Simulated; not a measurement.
# 1T-ZnCl₂ bilayer: electron bands

1T-ZnCl₂ bilayer, a = 3.558 Å in the plane. The bands below were taken from a PBE calculation by the program (a plane-wave cutoff of 420 eV and 18 × 18 × 1 k-points). Zero is the top of the valence band.

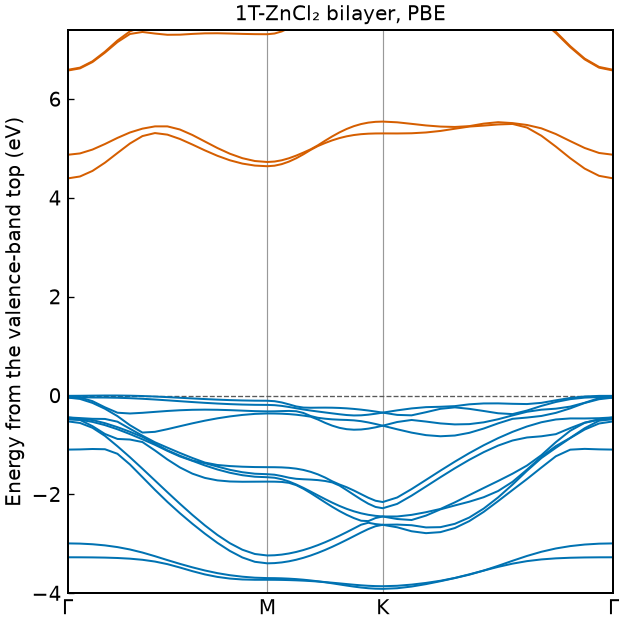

On the lines shown, the highest filled state is between Γ and M (about 19 % of the way from Γ), the lowest empty one at Γ. The gap is 4.39 eV, only 7 meV less than the smallest vertical one. The uppermost set of filled bands, 12 in number, spans 3.9 eV on these lines. Gaps from PBE tend to fall short of measured ones, often by a third or more.

| point | highest filled (eV) | lowest empty (eV) | difference (eV) |
| --- | --- | --- | --- |
| Γ | −0.01 | 4.39 | 4.40 |
| M | −0.11 | 4.64 | 4.75 |
| K | −0.35 | 5.30 | 5.65 |

The run (SCF, bands and DOS, PBE-D4, ZnCl2, 6 atoms, k-mesh 18×18×1, cutoff 420 eV) took 26 s on 4 threads of Arm Neoverse V2, shared host.
